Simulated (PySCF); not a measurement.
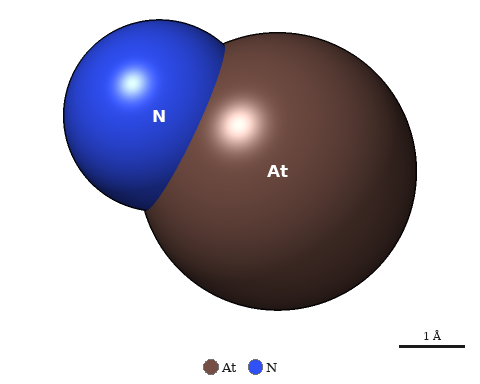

A diatomic species, drawn at its PBE0/def2-SVP (UKS) bond length. The species has charge +1 and is a spin doublet. Singly occupied orbitals: π↑. Program: PySCF 2.14.0; At def2-SVP with ECP60, N def2-SVP; scalar-relativistic core potentials.

Give the equilibrium distance, the harmonic wavenumber and the dissociation energy to ground-configuration atoms with CCSD/def2-SVP (ROHF); LDA/def2-SVP (UKS); PBE0/def2-SVP (UKS).

The species is NAt(+).

| level | r_e (Å) | ω_e (cm⁻¹) | D_e (eV) |
| --- | --- | --- | --- |
| CCSD/def2-SVP (ROHF) | 2.189 | 432 | 0.88 |
| LDA/def2-SVP (UKS) | 1.980 | 712 | 3.32 |
| PBE0/def2-SVP (UKS) | 2.045 | 524 | 1.68 |

The run warned: large T1 diagnostic. The determinant isn't a pure spin state (⟨S²⟩ up to 1.27).
